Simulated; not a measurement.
```yaml
crystal:
  periodic: [false, false, false]
  atoms:
    - {symbol: C, position_ang: [-0.093534, 0.500195, -1.083874]}
    - {symbol: C, position_ang: [-0.154899, -0.877159, -0.800190]}
    - {symbol: C, position_ang: [-0.002210, -1.042315, 0.589327]}
    - {symbol: C, position_ang: [0.153542, 0.232978, 1.164403]}
    - {symbol: C, position_ang: [0.097090, 1.186305, 0.130319]}
    - {symbol: H, position_ang: [-0.178352, 0.953677, -2.066675]}
    - {symbol: H, position_ang: [-0.295329, -1.672479, -1.525780]}
    - {symbol: H, position_ang: [-0.004231, -1.987377, 1.123729]}
    - {symbol: H, position_ang: [0.292798, 0.444238, 2.220203]}
    - {symbol: H, position_ang: [0.185123, 2.261948, 0.248536]}
basis:
  gaussian: {orbitals: "def2-TZVPPD.json"}
total_charge: -1
hamiltonian: {xc: pbe0, dispersion: d4}
```

Work out the structure from the coordinates.

Formula C5H5(-). As SMILES it reads `c1cc[cH-]c1`. Independent rings (smallest set): 1 of 5 members, 1 of them aromatic. This geometry has D5h symmetry. All atoms lie on one plane. Coordination: 5 C trigonal planar.

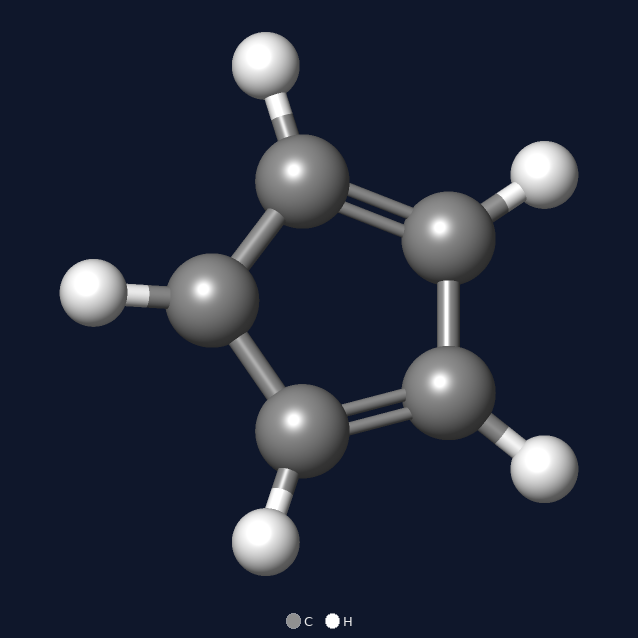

Simulated data, not a measurement (program: the program).

Cost: the PBE0-D4/def2-TZVPPD run behind this (10 atoms in its input) took 4.3 s (wall time) on 4 threads (processor not recorded). The program was a development build.
